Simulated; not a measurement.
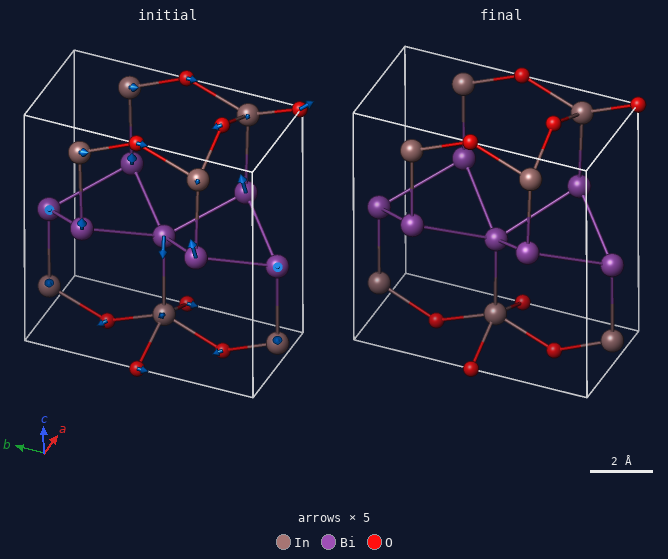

The structure of solid InBiO (a generated structure, set up in P1) (coarse preliminary run) before (left) and after (right) a relaxation, at one scale. The blue arrows give the displacements (the part carried along by the change of the cell is left out), magnified 5 times.

The picture is a ball-and-stick view of the cell of the calculation, seen from a free direction.

All numbers below come from an electronic-structure code, DFT PBE, scalar-relativistic, plane waves, PAW. Settings: plane-wave cutoff 420 eV; k-point mesh 6 × 4 × 4; occupations gaussian; smearing width 0.2 eV; no spin polarisation; cell and atoms relaxed; force threshold 0.025 eV/Å; at most 60 steps.

> Summarise the run.

The run was cut off at its time limit before the relaxation converged, so the last structure is only a point on the way. A Bi atom moves most relative to the cell: 0.17 Å roughly along [−3 −1 −1]. Largest moves by element: Bi 0.17 Å, O 0.12 Å, In 0.09 Å. The volume changes by +4.5 %, with a 4.119 → 4.208 Å (+2.2 %), b 8.168 → 8.322 Å (+1.9 %), c 8.971 → 9.009 Å (+0.4 %), α 89.9° → 89.7°, β 90.3° → 90.0°, γ 89.7° → 90.2°. Near-neighbour distances that change, for instance: Bi–Bi 3.038 → 3.270 Å, Bi–Bi 3.050 → 3.236 Å, Bi–In 3.111 → 2.959 Å, In–O 2.036 → 2.148 Å. Bond angles that change, for instance: Bi–Bi–Bi 141.1° → 131.9°, In–Bi–Bi 108.6° → 115.9°, Bi–Bi–Bi 139.3° → 132.8°. The space group stays P1 (No. 1). Over 1 geometry step the energy falls by 16.5 meV per atom. Largest force component: 1.8 eV/Å at the start, 0.72 eV/Å at the end. The pressure goes from 2.94 to −0.75 GPa. The run took 5.9 min on 1 thread of Arm Neoverse V1 (shared host), peak memory 1.1 GiB.
